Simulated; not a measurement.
Run report: BSiH$_{3}$O$_{2}$F, geometry relaxation (part 1 of 2)

The run: geometry relaxation of BSiH$_{3}$O$_{2}$F, multiplicity 2. Method and program: r2SCAN/def2-SVP, UKS.

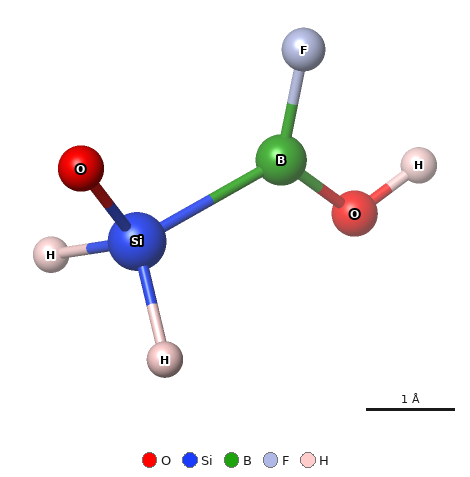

Fig. 1: The structure as given in the input (ball-and-stick view, seen at a tilt).

**Summary**

| quantity | value |
| --- | --- |
| outcome | converged |
| total energy | −566.130474 hartree |
| basis functions | 89 |
| largest force | 0.006 eV/Å |
| ⟨S²⟩ | 0.752 |
| SCF solution under orbital rotations | stable |
| dipole moment | 1.49 D |
| hardware | 1 thread of Intel Xeon (Granite Rapids), 32 GiB of memory available, shared host |
| wall time | 3.5 min |
| peak memory | 0.25 GiB |

**Input file**
```yaml
crystal:
  periodic: [false, false, false]
  atoms:
    - {symbol: O, position_ang: [1.152500, 0.650100, 1.703000]}
    - {symbol: Si, position_ang: [0.837600, -0.439800, 0.500200]}
    - {symbol: B, position_ang: [-0.701500, 0.194000, -0.670900]}
    - {symbol: O, position_ang: [-0.968000, -0.381600, -1.859000]}
    - {symbol: F, position_ang: [-1.488500, 1.196900, -0.250400]}
    - {symbol: H, position_ang: [2.093300, -0.579800, -0.278100]}
    - {symbol: H, position_ang: [0.493300, -1.781600, 1.056300]}
    - {symbol: H, position_ang: [-1.731300, -0.002600, -2.311100]}
basis:
  gaussian: {orbitals: def2-SVP}
relax: {}
hamiltonian: {xc: {name: r2SCAN}}
magnetization: {spin_polarized: true, initial_magnetization: 1}
```

Command:
```bash
dft run in.yaml --threads 1 --pin off --max-ram 3480MiB --events-out events.jsonl --progress --plain --runs-dir runs
```

**What the program printed**
```
The last accepted step is kept in runs//last_step.txt (removed where the run ends without a failure and the disk answers)
Functional definition: r2SCAN
  name "r2SCAN"
  parameter k0 = 0.174
  parameter k1 = 0.065
  parameter a1 = 4.9479
  exchange = r2scan_x(k0 = k0, k1 = k1, a1 = a1)
  correlation = r2scan_c
958 factors; their error is unknown
mean field evaluation 1: about -15391.4680 eV, gradient 5.2e1 eV
mean field evaluation 2: about -15224.4296 eV, gradient 1.4e2 eV
mean field evaluation 4: about -15399.5661 eV, gradient 2.7e1 eV
mean field evaluation 8: about -15402.4609 eV, gradient 6.7e-1 eV
mean field evaluation 16: about -15402.4136 eV, gradient 6.9e-3 eV
mean field evaluation 32: about -15402.4137 eV, gradient 7.5e-5 eV
mean field -15402.41366054 eV, -566.0282618940 hartree, gradient 9.0e-7 eV, S^2 0.756454; 3 other end points of the search recorded, 0 dependent functions left out
the calculation of the forces begins
reference -15402.41367082 eV, -566.0282622715 hartree; 24, 23 occupied and 65, 66 virtual orbitals, 958 factors
relax step   1: F+E_penalty+E_count = -15402.41366054 eV  Δ(F+E_penalty+E_count) = +0.000e0 eV  max|allowed force component| = 5.714e-1 eV/Å  Δτ_max = 0.0000 Å  (148 SCF iters, accepted)
these checks for a lower state are left out or cut short: starts, cluster_reference, orbital_swaps, neighbouring_geometries, increment
958 factors; their error is unknown
mean field evaluation 64: about -15402.4859 eV, gradient 2.1e-5 eV
mean field -15402.48585618 eV, -566.0309150346 hartree, gradient 1.1e-5 eV, S^2 0.757079; 0 other end points of the search recorded, 0 dependent functions left out
[... from here on the field's lines of each further geometry are left out, up to the last ...]
relax step   2: F+E_penalty+E_count = -15402.48585618 eV  Δ(F+E_penalty+E_count) = -7.220e-2 eV  max|allowed force component| = 4.907e-1 eV/Å  Δτ_max = 0.1107 Å  (65 SCF iters, accepted)
relax step   3: F+E_penalty+E_count = -15402.49630905 eV  Δ(F+E_penalty+E_count) = -1.045e-2 eV  max|allowed force component| = 4.689e-1 eV/Å  Δτ_max = 0.0936 Å  (48 SCF iters, accepted)
relax step   4: F+E_penalty+E_count = -15402.49400688 eV  Δ(F+E_penalty+E_count) = +2.302e-3 eV  max|allowed force component| = 3.957e-1 eV/Å  Δτ_max = 0.1152 Å  (46 SCF iters, rejected (line search))
relax step   5: F+E_penalty+E_count = -15402.50718047 eV  Δ(F+E_penalty+E_count) = -1.087e-2 eV  max|allowed force component| = 2.181e-1 eV/Å  Δτ_max = 0.0484 Å  (42 SCF iters, accepted)
relax step   6: F+E_penalty+E_count = -15402.51000230 eV  Δ(F+E_penalty+E_count) = -2.822e-3 eV  max|allowed force component| = 1.041e-1 eV/Å  Δτ_max = 0.0467 Å  (43 SCF iters, accepted)
relax step   7: F+E_penalty+E_count = -15402.51225904 eV  Δ(F+E_penalty+E_count) = -2.257e-3 eV  max|allowed force component| = 6.241e-2 eV/Å  Δτ_max = 0.1122 Å  (44 SCF iters, accepted)
relax step   8: F+E_penalty+E_count = -15402.50878185 eV  Δ(F+E_penalty+E_count) = +3.477e-3 eV  max|allowed force component| = 4.124e-1 eV/Å  Δτ_max = 0.1659 Å  (42 SCF iters, rejected (line search))
relax step   9: F+E_penalty+E_count = -15402.51449418 eV  Δ(F+E_penalty+E_count) = -2.235e-3 eV  max|allowed force component| = 4.306e-2 eV/Å  Δτ_max = 0.0731 Å  (41 SCF iters, accepted)
relax step  10: F+E_penalty+E_count = -15402.51601520 eV  Δ(F+E_penalty+E_count) = -1.521e-3 eV  max|allowed force component| = 2.196e-1 eV/Å  Δτ_max = 0.0976 Å  (44 SCF iters, accepted)
relax step  11: F+E_penalty+E_count = -15402.51803145 eV  Δ(F+E_penalty+E_count) = -2.016e-3 eV  max|allowed force component| = 2.256e-1 eV/Å  Δτ_max = 0.0356 Å  (43 SCF iters, accepted)
relax step  12: F+E_penalty+E_count = -15402.52241529 eV  Δ(F+E_penalty+E_count) = -4.384e-3 eV  max|allowed force component| = 3.228e-1 eV/Å  Δτ_max = 0.1224 Å  (44 SCF iters, accepted)
relax step  13: F+E_penalty+E_count = -15402.52281626 eV  Δ(F+E_penalty+E_count) = -4.010e-4 eV  max|allowed force component| = 7.069e-1 eV/Å  Δτ_max = 0.1489 Å  (49 SCF iters, accepted)
relax step  14: F+E_penalty+E_count = -15402.52870764 eV  Δ(F+E_penalty+E_count) = -5.891e-3 eV  max|allowed force component| = 4.421e-1 eV/Å  Δτ_max = 0.1620 Å  (43 SCF iters, accepted)
relax step  15: F+E_penalty+E_count = -15402.53913046 eV  Δ(F+E_penalty+E_count) = -1.042e-2 eV  max|allowed force component| = 1.234e-1 eV/Å  Δτ_max = 0.0428 Å  (41 SCF iters, accepted)
relax step  16: F+E_penalty+E_count = -15402.54540904 eV  Δ(F+E_penalty+E_count) = -6.279e-3 eV  max|allowed force component| = 2.746e-1 eV/Å  Δτ_max = 0.1063 Å  (42 SCF iters, accepted)
relax step  17: F+E_penalty+E_count = -15402.54899245 eV  Δ(F+E_penalty+E_count) = -3.583e-3 eV  max|allowed force component| = 4.823e-1 eV/Å  Δτ_max = 0.1406 Å  (42 SCF iters, accepted)
relax step  18: F+E_penalty+E_count = -15402.55969529 eV  Δ(F+E_penalty+E_count) = -1.070e-2 eV  max|allowed force component| = 3.129e-1 eV/Å  Δτ_max = 0.1023 Å  (40 SCF iters, accepted)
relax step  19: F+E_penalty+E_count = -15402.58164886 eV  Δ(F+E_penalty+E_count) = -2.195e-2 eV  max|allowed force component| = 3.850e-1 eV/Å  Δτ_max = 0.1716 Å  (43 SCF iters, accepted)
relax step  20: F+E_penalty+E_count = -15402.64031008 eV  Δ(F+E_penalty+E_count) = -5.866e-2 eV  max|allowed force component| = 6.526e-1 eV/Å  Δτ_max = 0.1879 Å  (42 SCF iters, accepted)
relax step  21: F+E_penalty+E_count = -15402.80454946 eV  Δ(F+E_penalty+E_count) = -1.642e-1 eV  max|allowed force component| = 1.019e0 eV/Å  Δτ_max = 0.1902 Å  (40 SCF iters, accepted)
relax step  22: F+E_penalty+E_count = -15403.15118751 eV  Δ(F+E_penalty+E_count) = -3.466e-1 eV  max|allowed force component| = 1.441e0 eV/Å  Δτ_max = 0.1256 Å  (41 SCF iters, accepted)
relax step  23: F+E_penalty+E_count = -15403.93880405 eV  Δ(F+E_penalty+E_count) = -7.876e-1 eV  max|allowed force component| = 1.890e0 eV/Å  Δτ_max = 0.1950 Å  (39 SCF iters, accepted)
relax step  24: F+E_penalty+E_count = -15404.33144602 eV  Δ(F+E_penalty+E_count) = -3.926e-1 eV  max|allowed force component| = 3.503e0 eV/Å  Δτ_max = 0.1947 Å  (38 SCF iters, accepted)
relax step  25: F+E_penalty+E_count = -15404.55601722 eV  Δ(F+E_penalty+E_count) = -2.246e-1 eV  max|allowed force component| = 1.802e0 eV/Å  Δτ_max = 0.1949 Å  (38 SCF iters, accepted)
relax step  26: F+E_penalty+E_count = -15404.94026519 eV  Δ(F+E_penalty+E_count) = -3.842e-1 eV  max|allowed force component| = 5.053e-1 eV/Å  Δτ_max = 0.2000 Å  (36 SCF iters, accepted)
relax step  27: F+E_penalty+E_count = -15404.99573420 eV  Δ(F+E_penalty+E_count) = -5.547e-2 eV  max|allowed force component| = 6.824e-1 eV/Å  Δτ_max = 0.1389 Å  (33 SCF iters, accepted)
relax step  28: F+E_penalty+E_count = -15405.01990176 eV  Δ(F+E_penalty+E_count) = -2.417e-2 eV  max|allowed force component| = 5.964e-1 eV/Å  Δτ_max = 0.1334 Å  (33 SCF iters, accepted)
relax step  29: F+E_penalty+E_count = -15405.05682674 eV  Δ(F+E_penalty+E_count) = -3.692e-2 eV  max|allowed force component| = 4.081e-1 eV/Å  Δτ_max = 0.1999 Å  (37 SCF iters, accepted)
relax step  30: F+E_penalty+E_count = -15405.06035741 eV  Δ(F+E_penalty+E_count) = -3.531e-3 eV  max|allowed force component| = 5.051e-1 eV/Å  Δτ_max = 0.1234 Å  (33 SCF iters, accepted)
relax step  31: F+E_penalty+E_count = -15405.07448185 eV  Δ(F+E_penalty+E_count) = -1.412e-2 eV  max|allowed force component| = 5.625e-1 eV/Å  Δτ_max = 0.2000 Å  (38 SCF iters, accepted)
relax step  32: F+E_penalty+E_count = -15405.11666819 eV  Δ(F+E_penalty+E_count) = -4.219e-2 eV  max|allowed force component| = 8.791e-2 eV/Å  Δτ_max = 0.1472 Å  (33 SCF iters, accepted)
relax step  33: F+E_penalty+E_count = -15405.14281781 eV  Δ(F+E_penalty+E_count) = -2.615e-2 eV  max|allowed force component| = 4.615e-1 eV/Å  Δτ_max = 0.1713 Å  (39 SCF iters, accepted)
relax step  34: F+E_penalty+E_count = -15405.12837171 eV  Δ(F+E_penalty+E_count) = +1.445e-2 eV  max|allowed force component| = 7.783e-1 eV/Å  Δτ_max = 0.1957 Å  (38 SCF iters, rejected (line search))
relax step  35: F+E_penalty+E_count = -15405.16956797 eV  Δ(F+E_penalty+E_count) = -2.675e-2 eV  max|allowed force component| = 1.500e-1 eV/Å  Δτ_max = 0.0979 Å  (33 SCF iters, accepted)
relax step  36: F+E_penalty+E_count = -15405.18749172 eV  Δ(F+E_penalty+E_count) = -1.792e-2 eV  max|allowed force component| = 8.586e-2 eV/Å  Δτ_max = 0.1000 Å  (33 SCF iters, accepted)
relax step  37: F+E_penalty+E_count = -15405.19361588 eV  Δ(F+E_penalty+E_count) = -6.124e-3 eV  max|allowed force component| = 5.985e-2 eV/Å  Δτ_max = 0.1332 Å  (31 SCF iters, accepted)
relax step  38: F+E_penalty+E_count = -15405.19438780 eV  Δ(F+E_penalty+E_count) = -7.719e-4 eV  max|allowed force component| = 7.366e-2 eV/Å  Δτ_max = 0.0353 Å  (33 SCF iters, accepted)
relax step  39: F+E_penalty+E_count = -15405.19477676 eV  Δ(F+E_penalty+E_count) = -3.890e-4 eV  max|allowed force component| = 4.167e-2 eV/Å  Δτ_max = 0.0380 Å  (32 SCF iters, accepted)
relax step  40: F+E_penalty+E_count = -15405.19478277 eV  Δ(F+E_penalty+E_count) = -6.013e-6 eV  max|allowed force component| = 3.254e-2 eV/Å  Δτ_max = 0.0238 Å  (33 SCF iters, accepted)
relax step  41: F+E_penalty+E_count = -15405.19494174 eV  Δ(F+E_penalty+E_count) = -1.590e-4 eV  max|allowed force component| = 1.940e-2 eV/Å  Δτ_max = 0.0118 Å  (28 SCF iters, accepted)
relax step  42: F+E_penalty+E_count = -15405.19496829 eV  Δ(F+E_penalty+E_count) = -2.655e-5 eV  max|allowed force component| = 1.466e-2 eV/Å  Δτ_max = 0.0033 Å  (27 SCF iters, accepted)
the calculation of the forces begins
reference -15405.19499262 eV, -566.1304739627 hartree; 24, 23 occupied and 65, 66 virtual orbitals, 958 factors
relax step  43: F+E_penalty+E_count = -15405.19498144 eV  Δ(F+E_penalty+E_count) = -1.315e-5 eV  max|allowed force component| = 4.923e-3 eV/Å  Δτ_max = 0.0023 Å  (27 SCF iters, accepted)
```

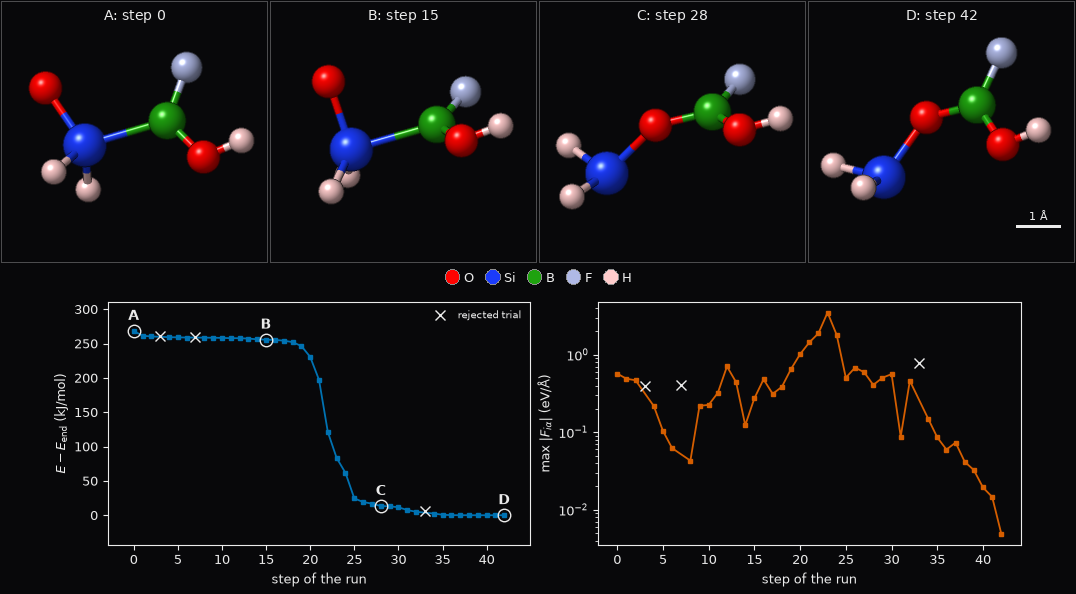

Fig. 2: Frames of the relaxation (ball-and-stick view, seen at a tilt) above the curves, on which the letters mark them (the first geometry is step 0 here and step 1 in the log).
